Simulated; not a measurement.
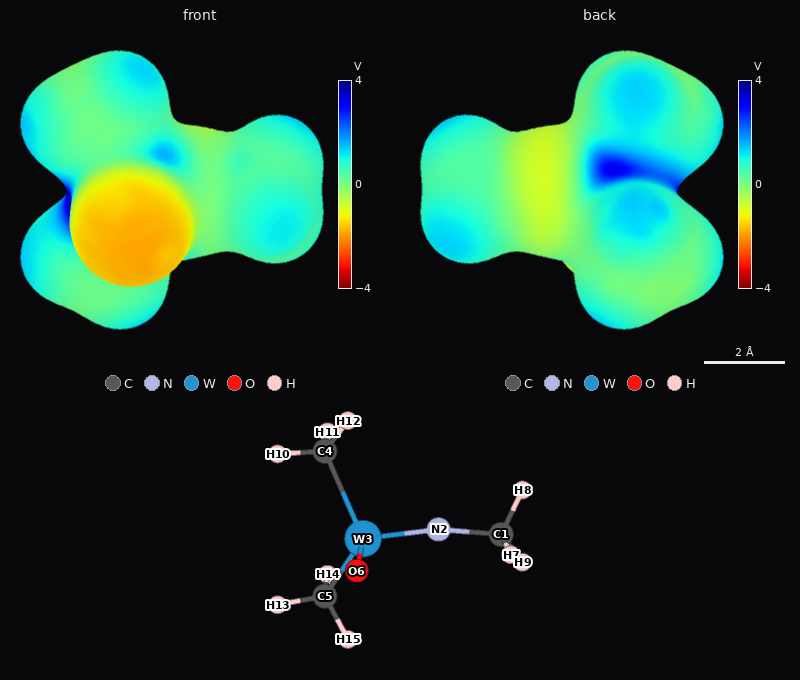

The picture shows: C₃H₉NOW (SMILES C[N]=[W]([CH3])([CH3])=[O]). The molecular electrostatic potential painted on the density surface at 0.004 e/bohr³, seen from the front and from behind; the colour scale runs from red (negative) to blue (positive). The bare structure is drawn below in the same view.

Geometry: PBE0-D4/def2-TZVP; core potentials replace the inner electrons of W.

All numbers below come from RKS PBE0-D4/def2-TZVPP.

```xyz
15

C    -0.9354   -1.8183    1.6147
N    -0.5044   -0.8881    0.6332
W     0.4189    0.4937    0.0941
C     1.7195   -0.2129   -1.4252
C    -0.9904    1.9238   -0.5898
O     1.3317    1.1491    1.3785
H    -0.4760   -1.6211    2.5900
H    -0.6768   -2.8382    1.3115
H    -2.0233   -1.7723    1.7303
H     2.3517    0.6077   -1.7827
H     1.1216   -0.5947   -2.2604
H     2.3718   -1.0213   -1.0869
H    -0.4694    2.8321   -0.9130
H    -1.5423    1.5057   -1.4393
H    -1.7193    2.2040    0.1742
```

Q: Which sites attract a positive test charge, and which a negative one?

A: A positive charge is drawn to the negative regions and a negative charge to the positive ones. The most negative region (about −1.9 V, or −44 kcal/mol for a unit charge) lies over O6, the most positive (about +3.2 V, or +74 kcal/mol for a unit charge) over W3. O6 is a likely acceptor of a hydrogen bond.

Time and hardware: the PBE0-D4/def2-TZVPP single point behind this (15 atoms in its input) took 6.5 s on 4 threads of Arm Neoverse V1. The command was `dft run in.yaml --threads 4 --pin off --events-out ev --progress --plain --max-ram 11315MiB`. The host was shared, so the time is rough. The program was a development build.
